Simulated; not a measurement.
# WSe: what a guessed cell relaxes into, part 2 of 4

The task: take a trial cell of WSe to zero force and stress.

DFT PBE, scalar-relativistic, plane waves, PAW.

**3. Rough relaxation on the coarse mesh**

Contents of input.yaml:

```yaml
crystal:
  lattice:
    - [0.0, 3.0033761, 3.0033761]
    - [3.0033761, 0.0, 3.0033761]
    - [3.0033761, 3.0033761, 0.0]
  atoms:
    - { symbol: W, position: [0.75, 0.75, 0.75] }
    - { symbol: Se, position: [0.0, 0.0, 0.0] }
basis:
  ecutwfc: 420
kpoints:
  mp_grid: { grid: [6, 6, 6] }
hamiltonian:
  xc: pbe
scf:
  occupations: { method: gaussian, width: 0.1 }
  lower_state_search: "off"
output:
  forces: true
  stress: true
  eigenvalues: true
  populations: true
magnetization:
  spin_polarized: true
relax:
  adjacent_minimum: "off"
  f_tol: 0.04
  max_steps: 70
  cell: { stress_tol: 0.4 }
```

On the command line:

```bash
$ dft run input.yaml --threads 1 --pin off --max-ram 2048MiB --backend cpu --events-out ev --progress --plain --runs-dir out
```

Log:

```text
Warning: RAYON_NUM_THREADS=1 ignored (pool sized by the plan → 1); use --threads N
band count auto-derived: 21 (N_el = 30.0; filled up to band 15; 19 by the electrons, moments and atoms)
Engine: dft, aarch64-unknown-linux-gnu
Pseudopotentials: kind: paw
Pseudopotential: W, paw, valence charge 14, recommended cutoff 420 eV (normal), W.paw
Pseudopotential: Se, paw, valence charge 16, recommended cutoff 420 eV (normal), Se.paw
Functional definition: PBE
  parameter kappa = 0.804
  parameter beta = 0.06672455060314922
  exchange = pbe_x(kappa = kappa, mu = beta*pi^2/3)
  correlation = pbe_c(beta = beta)
Crystal: 2 atoms, lattice volume = 54.183 Å³
Basis set: ecut = 420 eV, 1067 PW (Γ), exchange–correlation on 60×60×60 points (8 copies of the dense FFT grid, shifted against one another)
Bands: 21, of which v1, the nominal top of the filled ones, is band 15 counted from 1 (14 counted from 0)
Symmetry: 24 space group operations
Space group: F-43m (ITA 216), of the structure as read, at distance tolerance 3.8e-5 Å
k-points: 16 of 216 (time reversal used)
Non-local potential: W, projectors of the file, l = 0: 3, l = 1: 2, l = 2: 2, l = 3: 1
Non-local potential: Se, projectors of the file, l = 0: 2, l = 1: 2, l = 2: 3, l = 3: 1
PAW form: soft (Blöchl's): semilocal exchange-correlation on the pseudo side does not see the compensation charge
PAW one-centre angular grid: W, 590 points (default); XC on 64 Gauss nodes
PAW one-centre angular grid: Se, 590 points (default); XC on 64 Gauss nodes
Initial density: superposition of atomic densities (chi_scale 0.1, normalization cell, long waves kept (reshape's long-wave potential 0.00 eV rms))
Initial wavefunctions: pseudopotential atomic-orbital guess
Functional: x = pbe(κ = 0.804, μ = 0.2195149727645171), c = pbe(β = 0.06672455060314922)
iter 1 solved again at ethr=1.42e-3 eV; its pass at ethr=3.10e-3 eV (dr2=4.26e-1 eV) is discarded
SCF iter   1: F=—  HF=-15848.679491 eV  |F-HF|=—  |Δ(HF+E_count)|=         —  Δρ=7.28e-2 (↑7.28e-2 ↓6.33e-2)  dr2=4.11e-1  dr2_m=2.22e0  M=3.950 μB ∫|m|=3.953 μB  ethr=1.42e-3  ⟨swp⟩=1.1  Hψ=2070  notcnv=0
Mixer restart at iter 1: flushing history
SCF iter   2: F=—  HF=-15851.138486 eV  |F-HF|=—  |Δ(HF+E_count)|=         —  Δρ=2.45e-2 (↑2.12e-2 ↓2.45e-2)  dr2=3.84e-1  dr2_m=1.68e-1  M=2.614 μB ∫|m|=2.760 μB  β_m=0.30  ethr=1.37e-3  ⟨swp⟩=3.6  Hψ=1717  notcnv=0  defer=1
preconditioner: auto → Kerker (q_TF=auto, 2.472 Å⁻¹)  [metal: Δε(μ)=0.036 eV  Ē_g=8.664 eV  σ=0.100 eV  W_gap=0.20  n_scr=14 (ndim 8)  ℏωp=17.5 eV  f_vac=0.014  D(μ)=3.24/eV (n_scr^D=26)]
spin=Collinear: Kerker preconditioning applied to the charge; magnetization (m = ρ↑ − ρ↓) channel mixes plain (no charge-response kernel on spin).
SCF iter   3: F=—  HF=-15851.192696 eV  |F-HF|=—  |Δ(HF+E_count)|=   5.42e-2  Δρ=2.03e-2 (↑1.85e-2 ↓2.03e-2)  dr2=1.98e-1  dr2_m=1.34e-1  M=2.408 μB ∫|m|=2.569 μB  β_m=0.57  ethr=1.28e-3  ⟨swp⟩=2.0  Hψ=994  notcnv=0  defer=35
SCF iter   4: F=—  HF=-15851.400414 eV  |F-HF|=—  |Δ(HF+E_count)|=   2.08e-1  Δρ=1.10e-2 (↑1.10e-2 ↓1.04e-2)  dr2=1.46e-2  dr2_m=5.19e-2  M=1.581 μB ∫|m|=1.782 μB  β_m=0.82  ethr=6.59e-4  ⟨swp⟩=2.3  Hψ=942  notcnv=0  defer=35
SCF iter   5: F=—  HF=-15851.467031 eV  |F-HF|=—  |Δ(HF+E_count)|=   6.66e-2  Δρ=6.67e-3 (↑6.67e-3 ↓6.53e-3)  dr2=5.22e-3  dr2_m=1.98e-2  M=1.398 μB ∫|m|=1.484 μB  β_m=0.71  ethr=4.87e-5  ⟨swp⟩=2.0  Hψ=1308  notcnv=0  defer=35
SCF iter   6: F=—  HF=-15851.480961 eV  |F-HF|=—  |Δ(HF+E_count)|=   1.39e-2  Δρ=9.97e-4 (↑9.97e-4 ↓8.90e-4)  dr2=2.49e-4  dr2_m=3.73e-4  M=1.407 μB ∫|m|=1.517 μB  β_m=0.85  ethr=1.74e-5  ⟨swp⟩=2.0  Hψ=1315  notcnv=0  defer=38
SCF iter   7: F=—  HF=-15851.481608 eV  |F-HF|=—  |Δ(HF+E_count)|=   6.47e-4  Δρ=3.50e-4 (↑3.50e-4 ↓3.31e-4)  dr2=5.58e-5  dr2_m=4.88e-5  M=1.407 μB ∫|m|=1.510 μB  β_m=0.85  ethr=8.29e-7  ⟨swp⟩=2.1  Hψ=864  notcnv=0  defer=38
SCF iter   8: F=—  HF=-15851.481700 eV  |F-HF|=—  |Δ(HF+E_count)|=   9.18e-5  Δρ=2.21e-4 (↑2.21e-4 ↓1.79e-4)  dr2=1.02e-5  dr2_m=1.78e-5  M=1.407 μB ∫|m|=1.504 μB  β_m=0.92  ethr=1.86e-7  ⟨swp⟩=2.3  Hψ=1132  notcnv=0  defer=38
SCF iter   9: F=—  HF=-15851.481731 eV  |F-HF|=—  |Δ(HF+E_count)|=   3.05e-5  Δρ=5.45e-5 (↑5.45e-5 ↓4.10e-5)  dr2=2.13e-6  dr2_m=8.79e-7  M=1.407 μB ∫|m|=1.505 μB  β_m=0.96  ethr=3.41e-8  ⟨swp⟩=2.0  Hψ=801  notcnv=0  defer=38
iter 10 did not close the SCF: its close was put off for a magnetic moment that had not settled (scf_convergence_deferred on its scf_iter line)
SCF iter  10: F=-15851.481734 eV  HF=-15851.481734 eV  |F-HF|=4.46e-8  |Δ(HF+E_count)|=   3.63e-6  Δρ=5.30e-6 (↑4.61e-6 ↓5.30e-6)  dr2=7.22e-8  dr2_m=1.97e-9  M=1.407 μB ∫|m|=1.506 μB  β_m=0.98  ethr=3.33e-10  ⟨swp⟩=7.7  Hψ=3253  notcnv=0
SCF iter  11: F=-15851.481734 eV  HF=-15851.481734 eV  |F-HF|=1.42e-9  |Δ(HF+E_count)|=   6.27e-8  Δρ=1.67e-6 (↑1.18e-6 ↓1.67e-6)  dr2=6.36e-9  dr2_m=2.01e-10  M=1.407 μB ∫|m|=1.506 μB  ethr=2.41e-10  ⟨swp⟩=2.6  Hψ=2220  notcnv=0
SCF 1 converged in 11 iterations: F = -15851.481734 eV  dr2 = 6.36e-9
relax step   1: F+E_penalty+E_count = -15851.48173427 eV  Δ(F+E_penalty+E_count) = +0.000e0 eV  max|allowed force component| = 2.197e-17 eV/Å  Δτ_max = 0.0000 Å  P = -13.245 GPa  Ω = 54.183 Å³  (11 SCF iters, dr2 threshold 1.00e-7 eV, accepted)
Crystal: 2 atoms, lattice volume = 46.638 Å³
Basis set: ecut = 420 eV, 941 PW (Γ), exchange–correlation on 60×60×60 points (8 copies of the dense FFT grid, shifted against one another)
Initial density: handed on by an earlier stage of this run
Initial wavefunctions: those handed on with the density
iter 1 solved again at ethr=1.47e-4 eV; its pass at ethr=3.10e-3 eV (dr2=4.41e-2 eV) is discarded
SCF iter   1: F=—  HF=-15851.887915 eV  |F-HF|=—  |Δ(HF+E_count)|=         —  Δρ=4.72e-3 (↑4.72e-3 ↓4.57e-3)  dr2=4.33e-2  dr2_m=2.95e-3  M=1.308 μB ∫|m|=1.362 μB  β_m=0.30  ethr=1.47e-4  ⟨swp⟩=1.0  Hψ=3732  notcnv=0
preconditioner: auto → Kerker (q_TF=auto, 2.535 Å⁻¹)  [metal: Δε(μ)=0.026 eV  Ē_g=9.410 eV  σ=0.100 eV  W_gap=0.15  n_scr=14 (ndim 8)  ℏωp=18.8 eV  f_vac=0.009  D(μ)=3.11/eV (n_scr^D=26)]
spin=Collinear: Kerker preconditioning applied to the charge; magnetization (m = ρ↑ − ρ↓) channel mixes plain (no charge-response kernel on spin).
SCF iter   2: F=—  HF=-15851.884339 eV  |F-HF|=—  |Δ(HF+E_count)|=   3.58e-3  Δρ=3.62e-3 (↑3.62e-3 ↓3.07e-3)  dr2=2.16e-2  dr2_m=1.62e-3  M=1.325 μB ∫|m|=1.380 μB  β_m=0.64  ethr=1.44e-4  ⟨swp⟩=1.0  Hψ=672  notcnv=0
SCF iter   3: F=—  HF=-15851.882281 eV  |F-HF|=—  |Δ(HF+E_count)|=   2.06e-3  Δρ=9.44e-4 (↑9.44e-4 ↓7.13e-4)  dr2=1.50e-3  dr2_m=9.60e-5  M=1.370 μB ∫|m|=1.427 μB  β_m=0.82  ethr=7.19e-5  ⟨swp⟩=2.0  Hψ=930  notcnv=0
SCF iter   4: F=—  HF=-15851.882489 eV  |F-HF|=—  |Δ(HF+E_count)|=   2.09e-4  Δρ=2.72e-4 (↑2.56e-4 ↓2.72e-4)  dr2=1.43e-4  dr2_m=8.78e-6  M=1.383 μB ∫|m|=1.444 μB  β_m=0.91  ethr=5.00e-6  ⟨swp⟩=2.5  Hψ=1036  notcnv=0
SCF iter   5: F=—  HF=-15851.882585 eV  |F-HF|=—  |Δ(HF+E_count)|=   9.57e-5  Δρ=1.03e-4 (↑1.03e-4 ↓1.03e-4)  dr2=2.84e-5  dr2_m=1.92e-7  M=1.384 μB ∫|m|=1.446 μB  β_m=0.82  ethr=4.77e-7  ⟨swp⟩=2.0  Hψ=1100  notcnv=0
SCF iter   6: F=—  HF=-15851.882594 eV  |F-HF|=—  |Δ(HF+E_count)|=   8.75e-6  Δρ=5.25e-5 (↑5.25e-5 ↓5.13e-5)  dr2=4.50e-6  dr2_m=3.95e-7  M=1.385 μB ∫|m|=1.446 μB  β_m=0.91  ethr=9.45e-8  ⟨swp⟩=2.0  Hψ=1108  notcnv=0
SCF iter   7: F=—  HF=-15851.882602 eV  |F-HF|=—  |Δ(HF+E_count)|=   7.79e-6  Δρ=1.99e-5 (↑1.70e-5 ↓1.99e-5)  dr2=6.88e-7  dr2_m=6.47e-8  M=1.384 μB ∫|m|=1.446 μB  β_m=0.95  ethr=1.50e-8  ⟨swp⟩=2.0  Hψ=857  notcnv=0
SCF iter   8: F=-15851.882603 eV  HF=-15851.882603 eV  |F-HF|=1.68e-8  |Δ(HF+E_count)|=   9.01e-7  Δρ=4.43e-6 (↑4.36e-6 ↓4.43e-6)  dr2=5.36e-8  dr2_m=7.48e-10  M=1.384 μB ∫|m|=1.446 μB  ethr=6.67e-10  ⟨swp⟩=5.8  Hψ=2763  notcnv=0
SCF 2 converged in 8 iterations: F = -15851.882603 eV  dr2 = 5.36e-8
relax step   2: F+E_penalty+E_count = -15851.88260258 eV  Δ(F+E_penalty+E_count) = -4.009e-1 eV  max|allowed force component| = 1.735e-17 eV/Å  Δτ_max = 0.0000 Å  P = -1.954 GPa  Ω = 46.638 Å³  energy of the carried Pulay correction = +1.021e-3 eV  (8 SCF iters, dr2 threshold 2.00e-7 eV, accepted)
Crystal: 2 atoms, lattice volume = 45.543 Å³
Basis set: ecut = 420 eV, 893 PW (Γ), exchange–correlation on 60×60×60 points (8 copies of the dense FFT grid, shifted against one another)
iter 1 solved again at ethr=4.67e-6 eV; its pass at ethr=3.10e-3 eV (dr2=1.40e-3 eV) is discarded
SCF iter   1: F=—  HF=-15851.887396 eV  |F-HF|=—  |Δ(HF+E_count)|=         —  Δρ=9.51e-4 (↑7.67e-4 ↓9.51e-4)  dr2=1.36e-3  dr2_m=1.17e-4  M=1.354 μB ∫|m|=1.411 μB  β_m=0.30  ethr=4.67e-6  ⟨swp⟩=1.6  Hψ=3600  notcnv=0
preconditioner: auto → Kerker (q_TF=auto, 2.545 Å⁻¹)  [metal: Δε(μ)=0.046 eV  Ē_g=9.586 eV  σ=0.100 eV  W_gap=0.25  n_scr=14 (ndim 8)  ℏωp=19.1 eV  f_vac=0.014  D(μ)=2.72/eV (n_scr^D=26)]
spin=Collinear: Kerker preconditioning applied to the charge; magnetization (m = ρ↑ − ρ↓) channel mixes plain (no charge-response kernel on spin).
SCF iter   2: F=—  HF=-15851.887262 eV  |F-HF|=—  |Δ(HF+E_count)|=   1.33e-4  Δρ=6.79e-4 (↑5.90e-4 ↓6.79e-4)  dr2=7.03e-4  dr2_m=6.77e-5  M=1.354 μB ∫|m|=1.410 μB  β_m=0.65  ethr=4.55e-6  ⟨swp⟩=1.0  Hψ=672  notcnv=0
SCF iter   3: F=—  HF=-15851.887146 eV  |F-HF|=—  |Δ(HF+E_count)|=   1.16e-4  Δρ=1.43e-4 (↑1.43e-4 ↓1.28e-4)  dr2=4.77e-5  dr2_m=1.51e-6  M=1.354 μB ∫|m|=1.410 μB  β_m=0.82  ethr=2.34e-6  ⟨swp⟩=1.9  Hψ=746  notcnv=0
SCF iter   4: F=—  HF=-15851.887150 eV  |F-HF|=—  |Δ(HF+E_count)|=   3.73e-6  Δρ=4.48e-5 (↑4.05e-5 ↓4.48e-5)  dr2=4.06e-6  dr2_m=8.73e-8  M=1.353 μB ∫|m|=1.409 μB  β_m=0.91  ethr=1.59e-7  ⟨swp⟩=2.0  Hψ=825  notcnv=0
SCF iter   5: F=—  HF=-15851.887154 eV  |F-HF|=—  |Δ(HF+E_count)|=   3.89e-6  Δρ=1.29e-5 (↑1.16e-5 ↓1.29e-5)  dr2=2.96e-7  dr2_m=7.49e-9  M=1.353 μB ∫|m|=1.409 μB  β_m=0.83  ethr=1.35e-8  ⟨swp⟩=2.0  Hψ=1113  notcnv=0
iter 6 did not close the SCF: its close was put off for a magnetic moment that had not settled (scf_convergence_deferred on its scf_iter line)
SCF iter   6: F=-15851.887154 eV  HF=-15851.887154 eV  |F-HF|=8.41e-8  |Δ(HF+E_count)|=   2.65e-7  Δρ=7.40e-6 (↑7.40e-6 ↓6.29e-6)  dr2=7.69e-8  dr2_m=2.80e-9  M=1.352 μB ∫|m|=1.409 μB  β_m=0.79  ethr=6.67e-10  ⟨swp⟩=5.0  Hψ=2886  notcnv=0
SCF iter   7: F=-15851.887154 eV  HF=-15851.887154 eV  |F-HF|=2.54e-8  |Δ(HF+E_count)|=   1.11e-7  Δρ=2.95e-6 (↑2.95e-6 ↓2.94e-6)  dr2=1.45e-8  dr2_m=1.05e-9  M=1.352 μB ∫|m|=1.409 μB  ethr=2.56e-10  ⟨swp⟩=1.7  Hψ=1952  notcnv=0
SCF 3 converged in 7 iterations: F = -15851.887154 eV  dr2 = 1.45e-8
relax step   3: F+E_penalty+E_count = -15851.88715429 eV  Δ(F+E_penalty+E_count) = -4.552e-3 eV  max|allowed force component| = 2.313e-17 eV/Å  Δτ_max = 0.0000 Å  P = +0.714 GPa  Ω = 45.543 Å³  energy of the carried Pulay correction = +1.182e-3 eV  (7 SCF iters, dr2 threshold 2.00e-7 eV, accepted)
[... 10 lines left out ...]
relax step   4: F+E_penalty+E_count = -15851.88774009 eV  Δ(F+E_penalty+E_count) = -5.858e-4 eV  max|allowed force component| = 2.284e-17 eV/Å  Δτ_max = 0.0000 Å  P = -0.013 GPa  Ω = 45.831 Å³  energy of the carried Pulay correction = +1.140e-3 eV  (5 SCF iters, dr2 threshold 2.00e-7 eV, accepted)
Basis set: ecut = 420 eV, 893 PW (Γ), exchange–correlation on 54×54×54 points (8 copies of the dense FFT grid, shifted against one another)
Initial wavefunctions: pseudopotential atomic-orbital guess (no wavefunctions were taken with the density)
iter 1 solved again at ethr=4.44e-8 eV; its pass at ethr=3.10e-3 eV (dr2=1.33e-5 eV) is discarded
SCF iter   1: F=—  HF=-15851.886729 eV  |F-HF|=—  |Δ(HF+E_count)|=         —  Δρ=1.10e-4 (↑1.09e-4 ↓1.10e-4)  dr2=2.86e-6  dr2_m=1.25e-7  M=1.365 μB ∫|m|=1.422 μB  β_m=0.30  ethr=4.44e-8  ⟨swp⟩=2.9  Hψ=4784  notcnv=0
preconditioner: auto → Kerker (q_TF=auto, 2.542 Å⁻¹)  [metal: Δε(μ)=0.040 eV  Ē_g=9.546 eV  σ=0.100 eV  W_gap=0.22  n_scr=14 (ndim 8)  ℏωp=19.0 eV  f_vac=0.016  D(μ)=2.63/eV (n_scr^D=26)]
spin=Collinear: Kerker preconditioning applied to the charge; magnetization (m = ρ↑ − ρ↓) channel mixes plain (no charge-response kernel on spin).
SCF iter   2: F=—  HF=-15851.886727 eV  |F-HF|=—  |Δ(HF+E_count)|=   1.64e-6  Δρ=7.96e-5 (↑7.83e-5 ↓7.96e-5)  dr2=1.52e-6  dr2_m=6.43e-8  M=1.365 μB ∫|m|=1.422 μB  β_m=0.54  ethr=9.54e-9  ⟨swp⟩=2.0  Hψ=836  notcnv=0
SCF iter   3: F=—  HF=-15851.886728 eV  |F-HF|=—  |Δ(HF+E_count)|=   8.42e-7  Δρ=1.70e-5 (↑1.69e-5 ↓1.70e-5)  dr2=7.95e-8  dr2_m=2.77e-9  M=1.365 μB ∫|m|=1.422 μB  β_m=0.62  ethr=5.07e-9  ⟨swp⟩=2.1  Hψ=973  notcnv=0
SCF iter   4: F=—  HF=-15851.886728 eV  |F-HF|=—  |Δ(HF+E_count)|=   5.44e-8  Δρ=1.90e-6 (↑1.90e-6 ↓1.82e-6)  dr2=3.55e-9  dr2_m=7.72e-11  M=1.365 μB ∫|m|=1.422 μB  β_m=0.79  ethr=2.65e-10  ⟨swp⟩=2.1  Hψ=1129  notcnv=0
SCF iter   5: F=-15851.886728 eV  HF=-15851.886728 eV  |F-HF|=5.28e-10  |Δ(HF+E_count)|=   1.55e-9  Δρ=5.48e-7 (↑5.48e-7 ↓4.83e-7)  dr2=5.19e-10  dr2_m=1.89e-11  M=1.365 μB ∫|m|=1.422 μB  ethr=4.27e-12  ⟨swp⟩=4.0  Hψ=1956  notcnv=0
SCF 5 converged in 5 iterations: F = -15851.886728 eV  dr2 = 5.19e-10
relax step   5: F+E_penalty+E_count = -15851.88672800 eV  Δ(F+E_penalty+E_count) = +1.012e-3 eV  max|allowed force component| = 1.619e-17 eV/Å  Δτ_max = 0.0000 Å  P = -0.021 GPa  Ω = 45.831 Å³  stress off target by 2.12e-2 GPa  SCF on the basis re-selected at this cell (its energy is not comparable with the rows above)  (5 SCF iters)
basis re-selected at this cell: Δ(F+E_penalty+E_count) = +1.012e-3 eV, ΔP = -0.008 GPa vs the last step (what re-selecting the basis moved, of the pressure what is left beyond the Pulay correction that the steps carried, after the strain that the cell walked since its last selection, with what the two solves' SCF thresholds leave and, on support functions, any second-order correction that the steps lacked; it is no measure of the basis error at this ecutwfc). The dense FFT grid was sized anew with the basis: this SCF ran on 27×27×27 points, the steps before it on 30×30×30, so part of this shift can come from that change (see relax.cell in the input reference). This SCF's stress stands 2.12e-2 GPa from its target on what of the cell is left free (relax.cell.stress_tol is 4.00e-1 GPa) and its largest allowed force component is 1.62e-17 eV/Å (relax.f_tol is 4.00e-2 eV/Å): within both
SCF converged after 5 iterations
Magnetization: 1.3648 μB (15.6824 up, 14.3176 down)
Absolute magnetization: 1.4197 μB (∫|ρ↑−ρ↓|, with the PAW one-centre terms)
Spin contamination: 0.0096 ħ² per cell (⟨S²⟩ above its minimum at these occupations)
Per-site moments (μB) at R_I (Å): [(0.8356354254440747, 1.0146842071889144), (-0.005201559351639377, 1.0146842071889144)]
Free energy (F): -15851.886728 eV
Harris-Foulkes:  -15851.886728 eV  (|F-HF|=5.28e-10)
Internal energy: -15851.873559 eV  (E = F + TS)
E sigma→0 (E₀):  -15851.880143 eV
Entropy (-TS):   -0.013169 eV (-6.585 meV/atom)
Fermi energy:    12.364672 eV
--- Per-component energies (eV) ---
  E_band       = -559.521481
  E_kinetic    = 569.738803
  E_local      = -3513.113862  (includes V_loc(G=0)·N_el)
  E_nonlocal   = -590.254915
  E_hartree    = 1609.389031
  E_xc         = -369.275258
  E_vxc        = -334.685257  (∫ρ·V_xc dr)
  E_paw        = -10476.502525  (= ΣΔE_a)
  E_vpaw       = 90.015415  (= ΣTr[D̂ρ^β])
  E_aug_tail   = -0.000646  (compensation charges beyond the density's cutoff)
  E_ewald      = -3081.854187
  E_smearing   = -0.013169  (= −TS)
  E_closure    = -0.000000  (closes the sum)
  Σ components = -15851.886728   (vs F -15851.886728, Δ=0.00e0)
--- Forces (eV/Å), atoms counted from 1 ---
  atom   1  W      0.00000000     0.00000000     0.00000000
  atom   2  Se     0.00000000     0.00000000     0.00000000
  max |Σ_I F_I| component: 8.33e-17 eV/Å
--- Stress (GPa, compression-positive) ---
       -0.021228      -0.000000       0.000000
        0.000000      -0.021228      -0.000000
        0.000000      -0.000000      -0.021228
  P = ⅓ Tr σ = -0.0212 GPa (-0.212 kbar)
--- Band table (eV; the first three rows and the last of 32) ---
  k-point 0 ↑: bands = ["-61.7963", "-36.5853", "-36.5853", "-36.5853", "-36.5713", "-36.5713", "-26.1883", "-26.1883", "-26.1883", "-2.9404", "7.0425", "7.0425", "7.0425", "11.3700", "11.3700", "12.6248", "16.7897", "16.7897", "16.7897", "19.2932", "19.2932"]
  k-point 1 ↑: bands = ["-61.7961", "-36.5851", "-36.5851", "-36.5846", "-36.5713", "-36.5713", "-26.2001", "-26.1902", "-26.1902", "-2.7560", "6.6308", "7.1528", "7.1528", "11.2963", "11.2963", "13.5859", "15.4736", "16.5084", "16.5084", "18.4364", "19.6051"]
  k-point 2 ↑: bands = ["-61.7958", "-36.5848", "-36.5848", "-36.5831", "-36.5713", "-36.5713", "-26.2235", "-26.1939", "-26.1939", "-2.3684", "6.1273", "7.3375", "7.3375", "11.4467", "11.4467", "12.9770", "15.0884", "15.3314", "15.3314", "18.7831", "20.6539"]
  k-point 15 ↓: bands = ["-61.3179", "-36.5871", "-36.5869", "-36.5851", "-36.5760", "-36.5757", "-25.5829", "-25.5618", "-25.5572", "-1.8697", "6.2980", "7.4919", "8.2788", "10.8266", "12.1114", "13.2031", "13.8053", "14.8673", "19.2971", "19.6961", "21.1568"]
--- Relaxed structure (4 steps of the walk, 4 accepted, 1 SCFs on fresh bases) ---
  F+E_penalty+E_count = -15851.88672800 eV   max|allowed force component| = 1.619e-17 eV/Å   (the final SCF, on the basis selected at the relaxed cell)
  cell:  # Å, volume = 45.8310 Å³
    - [1.4267041692107653e-33, 2.8403791523053656, 2.8403791523053656]
    - [2.840379152305366, -4.585834829606032e-34, 2.8403791523053656]
    - [2.840379152305366, 2.8403791523053656, -4.127251346645427e-33]
  atoms:
    - { symbol: W, position: [0.7500000000000003, 0.7499999999999999, 0.7499999999999999] }
    - { symbol: Se, position: [1.9371244825680585e-34, -2.578379483694037e-34, -8.683661473580951e-35] }
--- Löwdin populations: 2 sites ---
  site symbol       q [e]    m [muB]
     0      W     13.8038     1.3658
     1     Se     15.9743    -0.0430
  spilling = 0.007397 (of n_electrons = 30.000000)
```

Run time: 18 s. Hardware: 1 thread of Arm Neoverse V1, shared host; peak memory 0.32 GiB.

The steps of the relaxation:

| step | energy from step 1 (eV/cell) | largest force component (eV/Å) | pressure (GPa) | volume (Å³) |
| --- | --- | --- | --- | --- |
| 1 | 0.0000 | 0.0000 | -13.25 | 54.18 |
| 2 | -0.4009 | 0.0000 | -1.95 | 46.64 |
| 3 | -0.4054 | 0.0000 | 0.71 | 45.54 |
| 4 | -0.4060 | 0.0000 | -0.01 | 45.83 |
| 5 | -0.4050 | 0.0000 | -0.02 | 45.83 |

Step 1 is the start. Step 5 repeats the geometry before it on a plane-wave basis chosen anew for that cell, so its energy need not be comparable with the rows above.

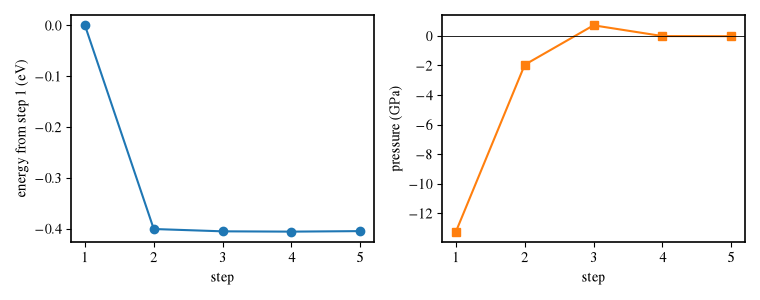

Energy and pressure along the relaxation.

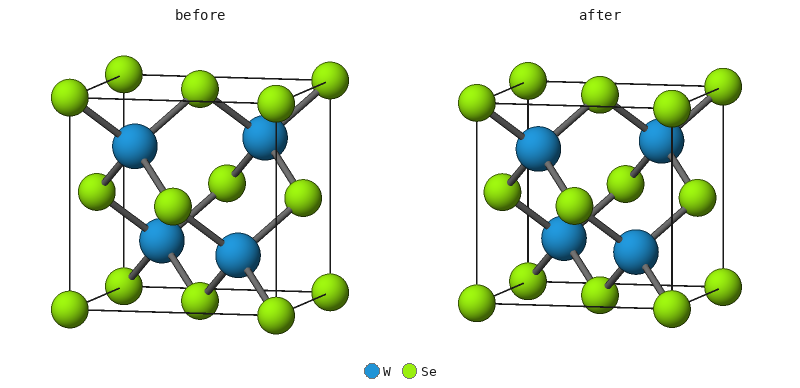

Before and after, at one scale.

Lengths and angles in the start's conventional setting:

|  | before | after | change |
| --- | --- | --- | --- |
| a (Å) | 6.007 | 5.681 | -5.4 % |
| b (Å) | 6.007 | 5.681 | -5.4 % |
| c (Å) | 6.007 | 5.681 | -5.4 % |
| volume (Å³/atom) | 27.09 | 22.92 | -15.4 % |
| shortest distance (Å) | 2.601 | 2.460 | -5.4 % |
| space group (0.01 Å) | F-43m | F-43m | same |

Forces and stress were held to the start's 24 operations: a distortion of lower symmetry was not tested.

By site:

```tsv
atom	moment in the atom's sphere (μB)	Löwdin electrons
W1	0.84	13.80
Se2	-0.01	15.97
```

The Löwdin counts miss 0.22 of the 30 electrons, which the atomic orbitals do not span, so they are no charges.

(Part 2 of 4 ends here.)
